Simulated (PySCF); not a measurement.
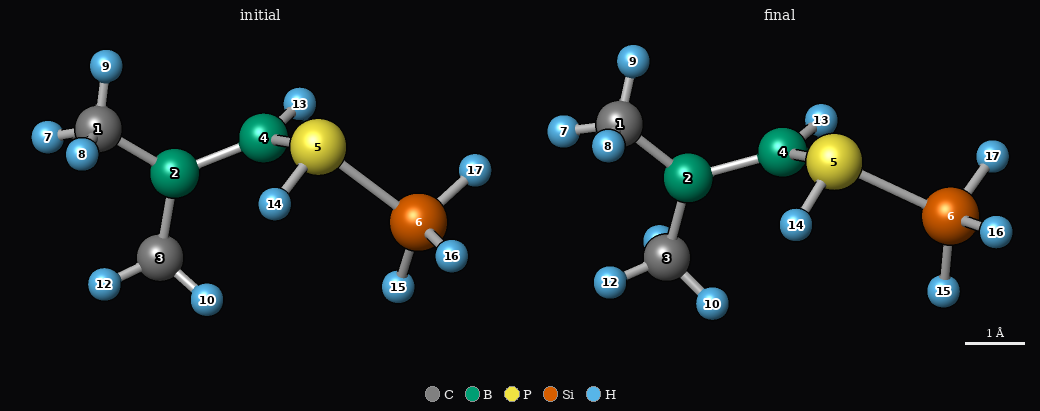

The structure of C2H11B2PSi before (left) and after (right) a relaxation, at one scale.

The picture is a ball-and-stick view, seen at a tilt.

The start comes from GFN2-xTB.

Level of theory: PBE0-D3(BJ)/def2-SVP geometry optimisation, gas phase in PySCF. 

Question: Describe what moved and what it gained.

Answer: The largest move after the best rigid fit is that of an H atom, 0.61 Å. Largest moves by element: H 0.61 Å, Si 0.27 Å, P 0.27 Å, C 0.25 Å, B 0.24 Å. Some distances before and after: B–B 1.633 → 1.674 Å, B–H 1.178 → 1.214 Å, H–P 1.390 → 1.423 Å, H–Si 1.462 → 1.492 Å. Among the angles between lasting bonds that change: Si–P–H 98.3° → 102.1°, B–P–H 101.9° → 105.6°, B–C–H 108.0° → 104.3°. The energy falls by 14.6 kJ/mol in 10 geometry steps. Largest force component: 1.2 eV/Å at the start, 0.012 eV/Å at the end.

The PBE0-D3(BJ)/def2-SVP geometry optimisation behind this (17 atoms in its input) took 1.7 min on one thread (processor not recorded).
